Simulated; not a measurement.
Single-point calculation, with input and output: CsRh3

The run: single-point calculation of CsRh3 (I4/mmm, 4 atoms in the cell). Method and program: DFT PBE, scalar-relativistic, plane waves, PAW, no spin polarisation.

The structure was built on a prototype by a generator; it need not be a known phase. It belongs to a series of runs on one base structure; here: TiAl3 (D0_22) type (I4/mmm, No. 139).

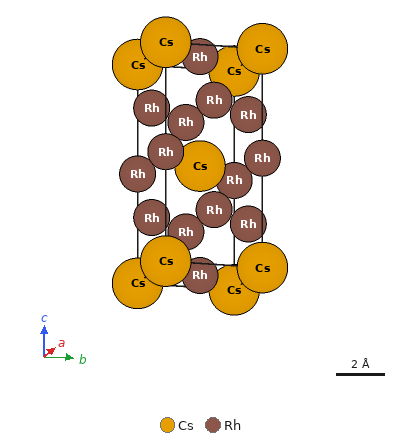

Figure 1. The structure (spheres-only view of the cell 2 times as large as that of the calculation, set on its symmetry axes, seen at an oblique angle).

## The input
```yaml
crystal:
  lattice:
    - [-2.1131450658, 2.1131450658, 4.7202720951]
    - [2.1131450658, -2.1131450658, 4.7202720951]
    - [2.1131450658, 2.1131450658, -4.7202720951]
  atoms:
    - { symbol: Cs, position: [0.0, 0.0, 0.0] }
    - { symbol: Rh, position: [0.5, 0.5, 0.0] }
    - { symbol: Rh, position: [0.25, 0.75, 0.5] }
    - { symbol: Rh, position: [0.75, 0.25, 0.5] }
basis:
  ecutwfc: 420
kpoints:
  mp_grid: { grid: [6, 6, 6] }
hamiltonian:
  xc: pbe
scf:
  occupations: { method: gaussian, width: 0.1 }
  lower_state_search: "off"
output:
  forces: true
  stress: true
  eigenvalues: true
```

Command:
```bash
dft run input.yaml --threads 1 --pin off --max-ram 2560MiB --backend cpu --events-out ev --progress --plain --runs-dir out
```

## What the program printed
```
Engine: dft, aarch64-unknown-linux-gnu
Pseudopotentials: kind: paw
Pseudopotential: Cs, paw, valence charge 9, recommended cutoff 420 eV (normal), Cs.paw
Pseudopotential: Rh, paw, valence charge 17, recommended cutoff 420 eV (normal), Rh.paw
Functional definition: PBE
  parameter kappa = 0.804
  parameter beta = 0.06672455060314922
  exchange = pbe_x(kappa = kappa, mu = beta*pi^2/3)
  correlation = pbe_c(beta = beta)
Crystal: 4 atoms, lattice volume = 84.311 Å³
Basis set: ecut = 420 eV, 1627 PW (Γ), exchange–correlation on 80×80×80 points (8 copies of the dense FFT grid, shifted against one another)
Bands: 36, of which v1, the nominal top of the filled ones, is band 30 counted from 1 (29 counted from 0)
Symmetry: 16 space group operations
Space group: I4/mmm (ITA 139), of the structure as read, at distance tolerance 4.4e-5 Å
k-points: 30 of 216
Non-local potential: Cs, projectors of the file, l = 0: 3, l = 1: 2, l = 2: 2, l = 3: 2
Non-local potential: Rh, projectors of the file, l = 0: 3, l = 1: 2, l = 2: 2, l = 3: 1
PAW form: soft (Blöchl's): semilocal exchange-correlation on the pseudo side does not see the compensation charge
PAW one-centre angular grid: Cs, 194 points (default); XC on 64 Gauss nodes
PAW one-centre angular grid: Rh, 590 points (default); XC on 64 Gauss nodes
Initial density: superposition of atomic densities (neutral atoms: chi_scale 0, normalization atom), corrected by the library's trained network
Initial wavefunctions: pseudopotential atomic-orbital guess
Functional: x = pbe(κ = 0.804, μ = 0.2195149727645171), c = pbe(β = 0.06672455060314922)
SCF iter   1: F=—  HF=-24873.919125 eV  |F-HF|=—  |Δ(HF+E_count)|=         —  Δρ=1.90e-2  dr2=4.80e-1  ethr=1.77e-3  ⟨swp⟩=6.0  Hψ=4211  notcnv=0
preconditioner: auto → Kerker (q_TF=auto, 2.578 Å⁻¹)  [metal: Δε(μ)=0.001 eV  Ē_g=6.216 eV  σ=0.100 eV  W_gap=0.01  n_scr=30 (ndim 8)  ℏωp=24.3 eV  f_vac=0.000  D(μ)=10.97/eV (n_scr^D=154)]
SCF iter   2: F=—  HF=-24873.901982 eV  |F-HF|=—  |Δ(HF+E_count)|=   1.71e-2  Δρ=8.35e-3  dr2=1.04e-1  ethr=7.99e-4  ⟨swp⟩=1.0  Hψ=1320  notcnv=0
SCF iter   3: F=—  HF=-24873.896878 eV  |F-HF|=—  |Δ(HF+E_count)|=   5.10e-3  Δρ=1.42e-3  dr2=3.81e-3  ethr=1.73e-4  ⟨swp⟩=1.1  Hψ=1070  notcnv=0  defer=1
SCF iter   4: F=—  HF=-24873.896731 eV  |F-HF|=—  |Δ(HF+E_count)|=   1.47e-4  Δρ=3.84e-4  dr2=1.69e-4  ethr=6.35e-6  ⟨swp⟩=2.0  Hψ=1103  notcnv=0  defer=1
SCF iter   5: F=—  HF=-24873.896737 eV  |F-HF|=—  |Δ(HF+E_count)|=   5.83e-6  Δρ=9.68e-5  dr2=1.22e-5  ethr=2.81e-7  ⟨swp⟩=1.4  Hψ=1134  notcnv=0  defer=1
SCF iter   6: F=—  HF=-24873.896736 eV  |F-HF|=—  |Δ(HF+E_count)|=   1.61e-6  Δρ=2.94e-5  dr2=6.01e-7  ethr=2.03e-8  ⟨swp⟩=2.3  Hψ=1531  notcnv=0  defer=1
SCF iter   7: F=-24873.896736 eV  HF=-24873.896736 eV  |F-HF|=3.34e-8  |Δ(HF+E_count)|=   1.16e-7  Δρ=1.11e-5  dr2=7.03e-8  ethr=1.67e-10  ⟨swp⟩=6.0  Hψ=4247  notcnv=0
SCF 1 converged in 7 iterations: F = -24873.896736 eV  dr2 = 7.03e-8
  greatest PAW one-centre occupation: 1.000 electrons in one spin orbital (limit 2), on the Rh atom at site 3 (counted from 0), in its partial waves of l = 0
```

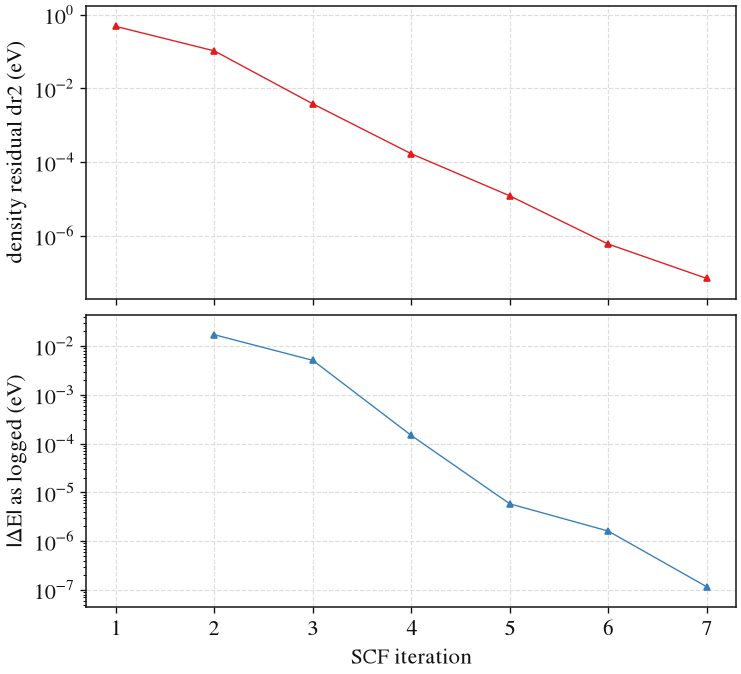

Figure 2. Convergence of the self-consistent field: density residual dr2 and size of the energy change against the SCF iteration. The residual falls at every step.

```
SCF converged after 7 iterations
Free energy (F): -24873.896736 eV
Harris-Foulkes:  -24873.896736 eV  (|F-HF|=3.34e-8)
Internal energy: -24873.841799 eV  (E = F + TS)
E sigma→0 (E₀):  -24873.869267 eV
Entropy (-TS):   -0.054937 eV (-13.734 meV/atom)
Fermi energy:    13.772400 eV
--- Per-component energies (eV) ---
  E_band       = -586.637892
  E_kinetic    = 1863.811900
  E_local      = -6694.259589  (includes V_loc(G=0)·N_el)
  E_nonlocal   = 1109.776537
  E_hartree    = 2466.581069
  E_xc         = -834.177623
  E_vxc        = -954.289681  (∫ρ·V_xc dr)
  E_paw        = -15834.462082  (= ΣΔE_a)
  E_vpaw       = -844.833057  (= ΣTr[D̂ρ^β])
  E_aug_tail   = 0.002622  (compensation charges beyond the density's cutoff)
  E_ewald      = -6951.114633
  E_smearing   = -0.054937  (= −TS)
  E_closure    = 0.000000  (closes the sum)
  Σ components = -24873.896736   (vs F -24873.896736, Δ=0.00e0)
--- Forces (eV/Å), atoms counted from 1 ---
  atom   1  Cs    -0.00000000     0.00000000     0.00000000
  atom   2  Rh     0.00000000     0.00000000     0.00000000
  atom   3  Rh     0.00000000     0.00000000     0.00000000
  atom   4  Rh     0.00000000     0.00000000     0.00000000
  max |Σ_I F_I| component: 1.04e-17 eV/Å
--- Stress (GPa, compression-positive) ---
       -7.076814       0.000000       0.000000
        0.000000      -7.076814       0.000000
        0.000000      -0.000000     -11.023798
  P = ⅓ Tr σ = -8.3925 GPa (-83.925 kbar)
--- Band table (eV; the first three rows and the last of 30) ---
  k-point 0: bands = ["-63.6458", "-63.6267", "-63.6076", "-31.6365", "-31.6365", "-31.6295", "-31.5310", "-31.5310", "-31.5002", "-31.5002", "-31.4886", "-31.4839", "-7.4408", "5.3325", "5.6434", "5.6434", "9.6690", "10.9410", "11.2021", "11.3479", "11.4769", "12.1659", "12.1659", "12.4075", "12.5556", "12.5556", "13.1059", "13.1281", "13.4416", "13.4416", "13.9711", "14.7189", "17.5712", "18.2491", "18.4810", "18.4810"]
  k-point 1: bands = ["-63.6433", "-63.6289", "-63.6078", "-31.6505", "-31.6143", "-31.6054", "-31.5568", "-31.5307", "-31.5093", "-31.5071", "-31.4899", "-31.4760", "-7.3939", "5.1329", "5.3351", "5.4595", "10.2474", "11.2013", "11.5737", "11.7893", "11.8075", "11.8273", "12.1649", "12.2364", "12.7944", "12.9238", "13.0887", "13.3128", "13.5451", "13.5530", "13.7345", "14.2361", "16.2298", "17.8437", "17.9196", "18.3367"]
  k-point 2: bands = ["-63.6383", "-63.6335", "-63.6082", "-31.6643", "-31.6181", "-31.5974", "-31.5427", "-31.5364", "-31.5127", "-31.5107", "-31.4933", "-31.4685", "-7.3206", "4.7573", "5.1587", "5.3646", "11.0018", "11.0854", "11.3572", "11.9861", "12.0776", "12.2923", "12.3147", "12.3722", "12.6505", "13.0293", "13.2093", "13.3386", "13.3697", "13.5993", "13.9161", "14.1213", "15.8565", "17.2253", "17.4746", "18.5949"]
  k-point 29: bands = ["-63.6449", "-63.6267", "-63.6085", "-31.6406", "-31.6406", "-31.6105", "-31.5213", "-31.5213", "-31.5083", "-31.5059", "-31.5059", "-31.4836", "-7.4133", "4.8600", "5.7397", "5.7397", "10.5434", "10.6908", "11.0065", "11.0065", "11.1858", "11.2287", "12.0909", "12.3439", "13.3591", "13.3591", "13.5902", "13.7234", "13.7686", "13.7686", "13.9748", "14.0368", "14.7184", "19.0860", "19.0860", "19.2927"]
```

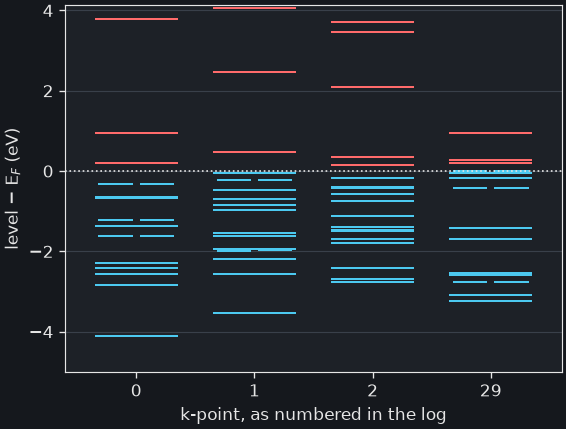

Figure 3. Kohn–Sham levels near the Fermi level (dotted) at the few k-points that the log prints; levels within 0.02 eV of each other stand side by side. The system is metallic on the full mesh.

## Results in brief

```tsv
quantity	value
outcome	converged
space group (tolerance 0.01 Å)	I4/mmm (139)
electrons treated	60
free energy	−24873.8967 eV
Fermi energy	13.772 eV
gap on the k-point mesh	none (metallic)
pressure	−8.39 GPa
largest force (length of the vector)	under 0.001 eV/Å
hardware	1 thread of Arm Neoverse V1, 24 GiB of memory available, shared host
wall time	4.7 s
peak memory	0.4 GiB
```

## Remarks

The cell is under a tension of 8.4 GPa at this level, so it is not at its equilibrium volume.
